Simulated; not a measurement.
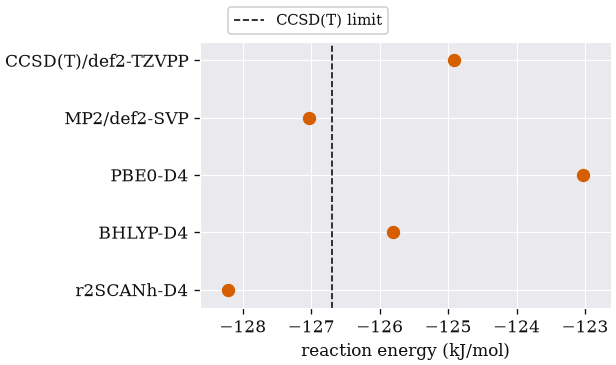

Electronic reaction energy of GeSiH₆O₂ (O[SiH2][GeH2][OH]) + C₂H₇AlS (C[CH2][AlH][SH]) → GeSiH₆O (O[SiH2][GeH3]) + C₂H₇AlOS (C[CH2][Al]([OH])[SH]) (SMILES in brackets) at several levels (functionals in def2-TZVPP unless a basis is named), isolated molecules at PBE0-D4 triple-zeta geometries, minima by their frequencies, no zero-point or thermal terms. The line is frozen-core CCSD(T) at the basis limit (MP2 extrapolated from triple and quadruple zeta, plus CCSD(T) less MP2 in a smaller set). The distance of CCSD(T)/def2-TZVPP and MP2/def2-SVP to the limit includes basis error.

Which level comes closest to the line (CCSD(T) limit), and which misses most?

Closest MP2/def2-SVP (−127.0 kJ/mol), against −126.7 kJ/mol; farthest PBE0-D4 (−123.0 kJ/mol).

Give the values.

```csv
level,kJ/mol,less CCSD(T) limit
CCSD(T)/def2-TZVPP,−124.9,1.8
MP2/def2-SVP,−127.0,−0.3
PBE0-D4,−123.0,3.7
BHLYP-D4,−125.8,0.9
r2SCANh-D4,−128.2,−1.5
CCSD(T) limit,−126.7,0.0
```

Note: no scalar relativity up to krypton; outer-core shells are correlated without core-valence functions, which makes the correlated values less sure; one conformer of each flexible molecule.
